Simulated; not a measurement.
# Single-point calculation, with input and output: GdAg

- system: GdAg (Pm-3m, 4 atoms in the cell)
- method: DFT LDA+U, scalar-relativistic, plane waves, PAW, Ueff = 4 eV on Gd f, spin-polarised

It belongs to a series of runs on one base structure; here: antiferromagnetic, doubled cell, propagation vector (1/2, 1/2, 1/2). Figures and captions count atoms from 1; the log counts them from 0 in places.

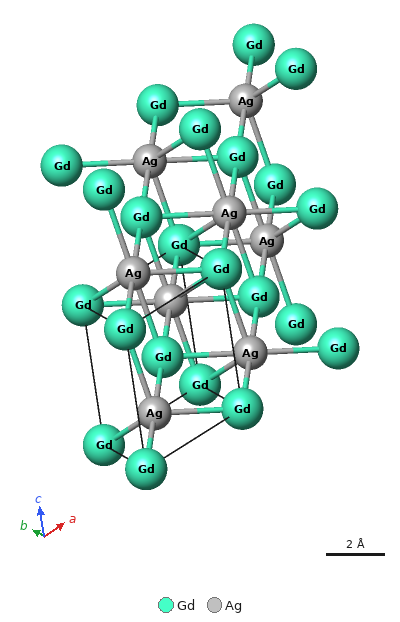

*The input geometry (ball-and-stick view of the reduced cell, repeated 2 × 1 × 2, seen slightly off an axis). An atom can appear more than once, as a periodic image.*

### Input
```yaml
crystal:
  lattice:
    - [3.6599976112, 0.0, 3.6599976112]
    - [0.0, 3.6599976112, 3.6599976112]
    - [0.0, 0.0, 7.3199952224]
  atoms:
    - { symbol: Gd, position: [0.0, 0.0, 0.0], spin: 7.0 }
    - { symbol: Ag, position: [0.5, 0.5, 0.75] }
    - { symbol: Gd, position: [0.0, 0.0, 0.5], spin: -7.0 }
    - { symbol: Ag, position: [0.5, 0.5, 0.25] }
basis:
  ecutwfc: 420
  ecutrho_ratio: 4
kpoints:
  mp_grid: { grid: [8, 8, 4] }
hamiltonian:
  xc: lda
  hubbard: { sites: [{ species: Gd, l: f, u_eff: 4.0 }] }
scf:
  occupations: { method: gaussian, width: 0.05 }
  lower_state_search: "off"
output:
  forces: true
  stress: true
  eigenvalues: true
  populations: true
  hubbard: { sites: [{ species: Gd, l: f }] }
magnetization:
  spin_polarized: true
checkpoint:
  read: start.run
  write: ck
  compress: false
  write_wavefunctions: false
  write_every: 100000
```

Launch command:
```bash
dft run input.yaml --threads 4 --pin off --max-ram 9216MiB --backend cpu --events-out ev --progress --plain --runs-dir out
```

### What the program printed
```
Gd: projections on atomic orbitals take those of the free atom [Kr 4d10] 4f7 5s2 5p6 5d1 6s2, of charge +0.00 (hamiltonian.pseudopotentials.projection_atoms); the dataset's partial waves leave at most 2.5e-4 of an orbital's norm unspanned inside its sphere
Ag: projections on atomic orbitals take those of the free atom [Ar 3d10] 4s2 4p6 4d10 5s1, of charge +0.00 (hamiltonian.pseudopotentials.projection_atoms); the dataset's partial waves leave at most 1.2e-5 of an orbital's norm unspanned inside its sphere
Engine: dft, x86_64-unknown-linux-gnu
Pseudopotentials: kind: paw
Pseudopotential: Gd, paw, valence charge 18, recommended cutoff 420 eV (normal), Gd.paw
Pseudopotential: Ag, paw, valence charge 19, recommended cutoff 420 eV (normal), Ag.paw
Functional definition: SPW92
  exchange = slater_x
  correlation = pw_c
Crystal: 4 atoms, lattice volume = 98.056 Å³
Basis set: ecut = 420 eV, 1917 PW (Γ)
Bands: 53, of which v1, the nominal top of the filled ones, is band 37 counted from 1 (36 counted from 0)
Symmetry: 48 space group operations
Space group: Fm-3m (ITA 225), of the structure as read, at distance tolerance 4.6e-5 Å
Magnetic group: BNS 225.121 (UNI 1623), of the structure as read, at distance tolerance 4.6e-5 Å
k-points: 19 of 256
Non-local potential: Gd, projectors of the file, l = 0: 3, l = 1: 2, l = 2: 2, l = 3: 3
Non-local potential: Ag, projectors of the file, l = 0: 3, l = 1: 2, l = 2: 2, l = 3: 1
PAW form: soft (Blöchl's): semilocal exchange-correlation on the pseudo side does not see the compensation charge
PAW frozen core: Gd, regenerated for the run's functional, and the local potential with it (the file was generated under x = pbe(κ = 0.804, μ = 0.2195149727645171), c = pbe(β = 0.06672455060314922))
PAW frozen core: Ag, regenerated for the run's functional, and the local potential with it (the file was generated under x = pbe(κ = 0.804, μ = 0.2195149727645171), c = pbe(β = 0.06672455060314922))
PAW one-centre angular grid: Gd, 590 points (default); XC on 64 Gauss nodes
PAW one-centre angular grid: Ag, 590 points (default); XC on 64 Gauss nodes
Initial density: read from a saved state, or passed on in memory by an earlier SCF of this step, an earlier step, the calling program or the single point that the run made first
Stability of the state it starts from, as read at its close in the collinear treatment: not read negative (Ritz values of 1 − χ₀K, real part plus size of imaginary part, from 0.88 to 1.1, by its mixing steps under the symmetry group of the SCF that read it); its run was given moments
Starting moments: Σ|m| = 14 μB on 2 of 4 sites; this step starts from the density that it was given
Initial wavefunctions: pseudopotential atomic-orbital guess
Functional: x = slater, c = lda
the translation (0, 0, 0.5) carries every atom to within crystal.symmetry.tolerance of an atom of its element with the starting moment reversed, but both spin channels are solved: the run starts from a saved state that isn't shown to keep it, or this solve from the single point that its walk made first
iter 1 solved again at ethr=1.22e-6 eV; its pass at ethr=3.10e-3 eV (dr2=9.02e-4 eV) is discarded
SCF iter   1: F=—  HF=-33170.758248 eV  |F-HF|=—  |Δ(HF+E_count)|=         —  Δρ=5.49e-4 (↑5.49e-4 ↓5.49e-4)  dr2=8.01e-4  dr2_m=7.48e-5  M=0.000 μB ∫|m|=14.442 μB  β_m=0.30  ethr=1.22e-6  ⟨swp⟩=3.0  Hψ=10874  notcnv=0
preconditioner: auto → Kerker (q_TF=auto, 2.603 Å⁻¹)  [metal: Δε(μ)=0.013 eV  Ē_g=11.087 eV  σ=0.050 eV  W_gap=0.14  n_scr=26 (ndim 8)  ℏωp=27.6 eV  f_vac=0.000  D(μ)=5.61/eV (n_scr^D=58)]
spin=Collinear: Kerker preconditioning applied to the charge; magnetization (m = ρ↑ − ρ↓) channel mixes plain (no charge-response kernel on spin).
SCF iter   2: F=—  HF=-33170.758229 eV  |F-HF|=—  |Δ(HF+E_count)|=   1.96e-5  Δρ=4.23e-4 (↑4.23e-4 ↓4.23e-4)  dr2=5.16e-4  dr2_m=4.39e-5  M=0.000 μB ∫|m|=14.444 μB  β_m=0.65  ethr=1.08e-6  ⟨swp⟩=1.0  Hψ=2014  notcnv=0
SCF iter   3: F=—  HF=-33170.758184 eV  |F-HF|=—  |Δ(HF+E_count)|=   4.41e-5  Δρ=7.51e-5 (↑7.51e-5 ↓7.47e-5)  dr2=2.10e-5  dr2_m=1.47e-7  M=-0.000 μB ∫|m|=14.451 μB  β_m=0.61  ethr=6.97e-7  ⟨swp⟩=1.9  Hψ=2338  notcnv=0
SCF iter   4: F=—  HF=-33170.758193 eV  |F-HF|=—  |Δ(HF+E_count)|=   8.34e-6  Δρ=3.20e-5 (↑3.20e-5 ↓3.20e-5)  dr2=2.36e-6  dr2_m=2.41e-7  M=-0.000 μB ∫|m|=14.452 μB  β_m=0.72  ethr=2.84e-8  ⟨swp⟩=2.2  Hψ=3000  notcnv=0
SCF iter   5: F=—  HF=-33170.758193 eV  |F-HF|=—  |Δ(HF+E_count)|=   1.05e-7  Δρ=8.92e-6 (↑8.92e-6 ↓8.92e-6)  dr2=1.31e-7  dr2_m=2.81e-8  M=-0.000 μB ∫|m|=14.452 μB  β_m=0.74  ethr=3.19e-9  ⟨swp⟩=2.0  Hψ=3149  notcnv=0
SCF iter   6: F=-33170.758193 eV  HF=-33170.758193 eV  |F-HF|=3.34e-9  |Δ(HF+E_count)|=   4.27e-8  Δρ=2.24e-6 (↑2.22e-6 ↓2.24e-6)  dr2=1.04e-8  dr2_m=1.10e-9  M=-0.000 μB ∫|m|=14.452 μB  ethr=1.35e-10  ⟨swp⟩=6.1  Hψ=8113  notcnv=0
SCF 1 converged in 6 iterations: F = -33170.758193 eV  dr2 = 1.04e-8
  greatest PAW one-centre occupation: 1.003 electrons in one spin orbital (limit 2), on the Ag atom at site 3 (counted from 0), in its partial waves of l = 0
```

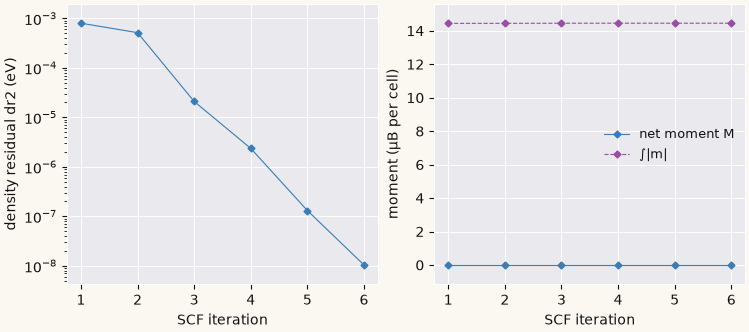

*Convergence of the self-consistent field: density residual dr2 and magnetic moment against the SCF iteration.*

The residual falls at every step. The net moment stays at 0.0 μB per cell.

```
WARN: this result may not be the lowest state: it starts from a saved state, and a run that led to that state saw a lower one. See that run's warnings
SCF converged after 6 iterations
Magnetization: -0.0000 μB (37.0000 up, 37.0000 down)
Absolute magnetization: 14.4529 μB (∫|ρ↑−ρ↓|, with the PAW one-centre terms)
Spin contamination: 7.0627 ħ² per cell (⟨S²⟩ above its minimum at these occupations)
Per-site moments (μB) at R_I (Å): [(7.1115308080727395, 1.307480999999444), (-8.424821251766068e-8, 1.307480999999444), (-7.111531370479056, 1.307480999999444), (-8.424821262226703e-8, 1.307480999999444)]
Free energy (F): -33170.758193 eV
Harris-Foulkes:  -33170.758193 eV  (|F-HF|=3.34e-9)
Internal energy: -33170.751269 eV  (E = F + TS)
E sigma→0 (E₀):  -33170.754731 eV
Entropy (-TS):   -0.006924 eV (-1.731 meV/atom)
Fermi energy:    14.384484 eV
--- Per-component energies (eV) ---
  E_band       = -641.251152
  E_kinetic    = 1861.362186
  E_local      = -9040.141623  (includes V_loc(G=0)·N_el)
  E_nonlocal   = 755.206372
  E_hartree    = 3911.668106
  E_xc         = -831.257956
  E_vxc        = -975.692331  (∫ρ·V_xc dr)
  E_hubbard    = 0.122202  (on-site DFT+U / exact-exchange correction)
  E_vhub       = -27.856084  (the Hubbard potential's part of the band-sum identity)
  E_paw        = -20027.076443  (= ΣΔE_a)
  E_vpaw       = -1037.473136  (= ΣTr[D̂ρ^β])
  E_aug_tail   = 0.000500  (compensation charges beyond the density's cutoff)
  E_ewald      = -9804.642294
  E_core_change = 4.007681  (= ΣΔE_core)
  E_smearing   = -0.006924  (= −TS)
  E_closure    = 0.000000  (closes the sum)
  Σ components = -33170.758193   (vs F -33170.758193, Δ=0.00e0)
--- Forces (eV/Å), atoms counted from 1 ---
  atom   1  Gd     0.00000000     0.00000000     0.00000000
  atom   2  Ag    -0.00000000    -0.00000000     0.00000000
  atom   3  Gd     0.00000000     0.00000000    -0.00000000
  atom   4  Ag    -0.00000000    -0.00000000     0.00000000
  max |Σ_I F_I| component: 1.10e-24 eV/Å
--- Stress (GPa, compression-positive) ---
       -5.462352      -0.000000       0.000000
       -0.000000      -5.462352       0.000000
        0.000000      -0.000000      -5.462352
  P = ⅓ Tr σ = -5.4624 GPa (-54.624 kbar)
--- Band table (eV; the first three rows and the last of 38) ---
  k-point 0 ↑: bands = ["-77.9815", "-77.9812", "-41.5039", "-41.5039", "-41.5039", "-41.5006", "-41.5006", "-41.5006", "-31.4582", "-28.4808", "-8.8308", "-8.8308", "-8.8308", "-6.5927", "-6.5927", "-6.5927", "6.7857", "6.7857", "6.7857", "6.7892", "6.8031", "6.8031", "6.8031", "8.0365", "8.8849", "8.8849", "9.3393", "9.3393", "9.3393", "9.6221", "9.6221", "9.6221", "10.0693", "10.0693", "12.7359", "12.7359", "12.7359", "14.6934", "14.6934", "15.2959", "15.7879", "15.7879", "15.7879", "15.8454", "15.8454", "15.8454", "16.8094", "18.7518", "18.7518", "18.7518", "20.0743", "20.0743", "20.3082"]
  k-point 1 ↑: bands = ["-77.9815", "-77.9812", "-41.5035", "-41.5035", "-41.5035", "-41.5011", "-41.5011", "-41.5011", "-31.4579", "-28.4807", "-8.8336", "-8.8282", "-8.8282", "-6.6095", "-6.5997", "-6.5997", "6.7794", "6.7845", "6.7845", "6.7886", "6.7938", "6.7938", "6.8034", "8.7232", "9.0808", "9.0808", "9.1867", "9.3451", "9.3451", "9.5641", "9.5641", "9.7089", "9.8530", "9.8530", "11.9450", "13.4301", "13.4301", "14.7488", "14.7488", "15.6554", "15.7591", "15.7641", "15.7641", "15.8466", "15.8618", "15.8618", "16.6862", "17.6091", "17.6091", "17.8931", "18.1437", "18.1437", "18.8853"]
  k-point 2 ↑: bands = ["-77.9814", "-77.9813", "-41.5024", "-41.5023", "-41.5023", "-41.5023", "-41.5023", "-41.5023", "-31.4575", "-28.4807", "-8.8371", "-8.8257", "-8.8257", "-6.6250", "-6.6067", "-6.6067", "6.7696", "6.7825", "6.7825", "6.7858", "6.7858", "6.7887", "6.8036", "9.2420", "9.3260", "9.4136", "9.4136", "9.4321", "9.4321", "9.4734", "9.4734", "9.4891", "9.4891", "10.5505", "10.5906", "14.5288", "14.5288", "14.9197", "14.9197", "15.2890", "15.5473", "15.5473", "15.8477", "15.8734", "15.9095", "15.9095", "16.2177", "16.2778", "16.4979", "16.4979", "16.9392", "16.9392", "20.9199"]
  k-point 18 ↓: bands = ["-77.9813", "-77.9813", "-41.5045", "-41.5045", "-41.5023", "-41.5023", "-41.5002", "-41.5001", "-31.4574", "-28.4804", "-8.8470", "-8.8470", "-8.8274", "-6.6096", "-6.5961", "-6.5961", "6.7769", "6.7801", "6.7801", "6.7855", "6.7855", "6.7870", "6.7942", "9.0948", "9.1383", "9.1458", "9.1458", "9.4288", "9.4288", "9.4751", "9.5280", "9.7110", "9.7110", "11.8114", "11.8114", "12.6417", "12.6675", "14.9847", "15.2676", "15.4476", "15.4476", "15.7579", "15.8493", "15.8493", "15.8631", "15.9234", "15.9714", "15.9714", "16.3497", "16.9989", "18.0288", "18.0288", "19.8447"]
Occupation matrices written to [file]
--- Löwdin populations: 4 sites ---
  site symbol       q [e]    m [muB]
     0     Gd     18.1817     7.2929
     1     Ag     18.6592    -0.0000
     2     Gd     18.1817    -7.2929
     3     Ag     18.6592    -0.0000
  spilling = 0.004301 (of n_electrons = 74.000000)
--- Occupation matrices: 2 shells (run DFT+U table (all-electron-ortho-atomic); ε = 6.25e-4) ---
  Gd0 f_4F: site group Oh (m-3m)
  Gd0 f_4F up     Tr n = 6.9972  λ = 0.999 0.999 0.999 0.999 1.000 1.000 1.000  [7× z3 0.14 (T1u 0.43) T1u(0.43)]
  Gd0 f_4F dn     Tr n = 0.0279  λ = 0.002 0.002 0.002 0.003 0.006 0.006 0.006  [3× z3 0.33 (T1u 1.00) T1u(1.00) | xyz 1.00 (A2u 1.00) A2u(1.00) | 3× z(x2-y2) 0.33 (T2u 1.00) T2u(1.00)]
  Gd2 f_4F: site group Oh (m-3m)
  Gd2 f_4F up     Tr n = 0.0279  λ = 0.002 0.002 0.002 0.003 0.006 0.006 0.006  [3× z3 0.33 (T1u 1.00) T1u(1.00) | xyz 1.00 (A2u 1.00) A2u(1.00) | 3× z(x2-y2) 0.33 (T2u 1.00) T2u(1.00)]
  Gd2 f_4F dn     Tr n = 6.9972  λ = 0.999 0.999 0.999 0.999 1.000 1.000 1.000  [7× z3 0.14 (T1u 0.43) T1u(0.43)]
  Tr n, λ and their labels are of the run-group-symmetrised matrices; stabiliser: 96 of 192 elements of G0×{1,Θ} (closed), max defect 2.7e-9 at τ = 1.3e-4
```

### File populations.tsv
```
# site	symbol	l	j	q_up	q_dn
# orbitals = lowdin
# n_electrons = 74.000000
# spilling = 0.004301
# projection_atom_Gd: [Kr 4d10] 4f7 5s2 5p6 5d1 6s2
# projection_atom_Ag: [Ar 3d10] 4s2 4p6 4d10 5s1
0	Gd	0_5S	-	0.985228	0.987750
0	Gd	0_6S	-	0.447995	0.408959
0	Gd	1_5P	-	2.990288	2.986467
0	Gd	2_5D	-	1.315831	1.030061
0	Gd	3_4F	-	6.997930	0.031154
1	Ag	0_4S	-	0.989953	0.989953
1	Ag	0_5S	-	0.488590	0.488590
1	Ag	1_4P	-	2.995006	2.995006
1	Ag	2_4D	-	4.856055	4.856055
2	Gd	0_5S	-	0.987750	0.985228
2	Gd	0_6S	-	0.408959	0.447995
2	Gd	1_5P	-	2.986467	2.990288
2	Gd	2_5D	-	1.030061	1.315832
2	Gd	3_4F	-	0.031154	6.997930
3	Ag	0_4S	-	0.989953	0.989953
3	Ag	0_5S	-	0.488590	0.488590
3	Ag	1_4P	-	2.995006	2.995006
3	Ag	2_4D	-	4.856055	4.856055
```

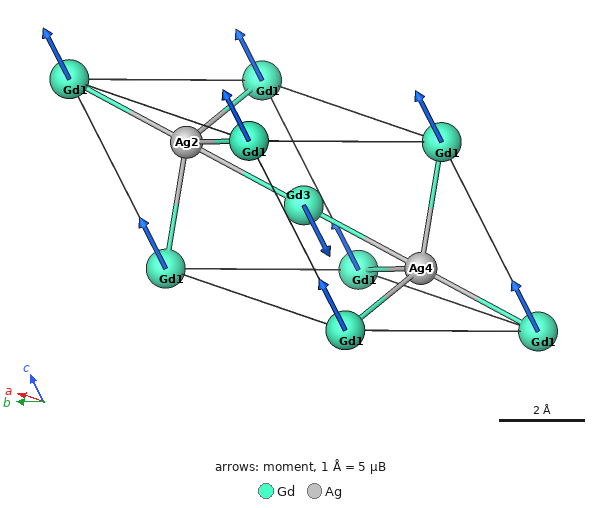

*Magnetic moments of the sites as blue arrows (ball-and-stick view of the reduced cell, seen at an oblique angle; atoms are numbered from 1 in the order of the input); small moments hardly show. The run is collinear, so the axis drawn is arbitrary.*

Site moments: Gd3 (−7.11 μB); Gd1 (7.11 μB). They are counted near the atoms and needn't add up to the moment of the cell.

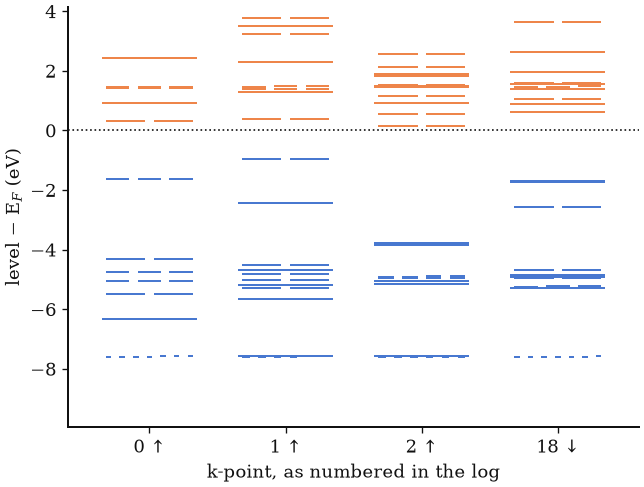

*Kohn–Sham levels near the Fermi level (dotted) at the few k-points that the log prints; levels within 0.02 eV of each other stand side by side.*

The system is metallic on the full mesh.

### Results in brief

- outcome: converged
- space group (tolerance 0.01 Å): Pm-3m (221)
- electrons treated: 74
- free energy: −33170.7582 eV
- Fermi energy: 14.384 eV
- gap on the k-point mesh: none (metallic)
- net moment of the cell: 0.00 μB
- integrated absolute moment: 14.45 μB
- pressure: −5.46 GPa
- largest force (length of the vector): under 0.001 eV/Å
- hardware: 4 threads of Intel Xeon @ 2.50GHz (Skylake/Cascade Lake), 189 GiB of memory available, shared host
- wall time: 8.2 s (CPU time 26 s)
- peak memory: 0.63 GiB

### Notes

DFT+U on an f shell has many self-consistent states, and spin–orbit coupling is left out here. The cell is under a tension of 5.5 GPa at this level, so it is not at its equilibrium volume.
